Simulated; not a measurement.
# Layer-resolved density of states of B/Pd(100)

The density of states of B/Pd(100), projected onto the atoms of each layer (PBE, 6 × 6 k-points in the plane). Symbols along the top name the layers, the dashed line is the Fermi level. The brightest or darkest 1 % of values share one colour.

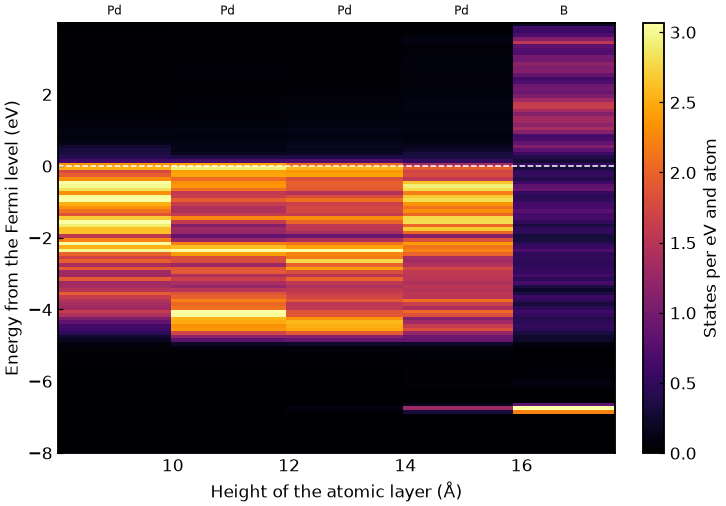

Within 1 eV of the Fermi level the Pd layer at 9.0 Å has the most states, 1.53 per eV and atom, and the B layer at 16.7 Å (one atom a cell, where full layers have four) the fewest, 0.63. There is one B atom to 30.3 Å² of surface. B sits on the upper face alone, on top of metal atoms; whether it would rather sit elsewhere isn't told here. The lower face is bare.

Values given without a source come from calculations.

Run time: 4.3 min on 4 threads of Arm Neoverse V2, shared host (relaxation of atoms and DOS, PBE, BPd16, 17 atoms, k-mesh 6×6×1, cutoff 420 eV).
